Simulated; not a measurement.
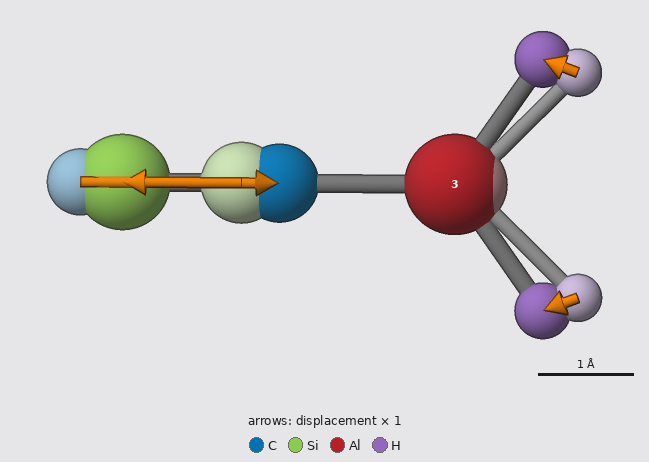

A relaxation of CH₂AlSi (charge −1). The starting structure is drawn faded, the final one solid; orange arrows show the displacements, at their true length. The two geometries are superimposed by the best rigid fit.

A ball-and-stick model, seen face on.

Computed with RKS PBE0-D4/def2-TZVPD. Set-up: force threshold 0.005 eV/Å; at most 200 steps.

Atoms of which element are displaced furthest, and by how much?

Answer. Carbon: up to 2.10 Å, against 1.26 Å for silicon.

What did the optimiser do to the structure, and how much energy did it gain?

Answer. The largest move after the best rigid fit is that of the C atom, 2.10 Å. By element the largest moves are C 2.10 Å, Si 1.26 Å, H 0.40 Å, Al 0.10 Å. Some distances before and after: Al–C 4.059 → 1.853 Å, Al–Si 2.358 → 3.512 Å, Al–H 1.688 → 1.621 Å, C–Si 1.701 → 1.659 Å. New bonds form: Al–C (4.06 → 1.85 Å). Bonds break: Al–Si (2.36 → 3.51 Å). Bond angles that change, for instance: H–Al–H 89.6° → 110.0°. After 35 accepted moves (39 points after the start) the energy has fallen by 2.986 eV. Largest force component: 1.3 eV/Å at the start, under 0.0001 eV/Å at the end. The line search rejected the trial steps at points 11, 30, 33, 35 of the run, counted from 0. The forces were under the threshold at step 4 (counted from 0), but the run went on from there. The run took about 100 core-seconds on a shared host.
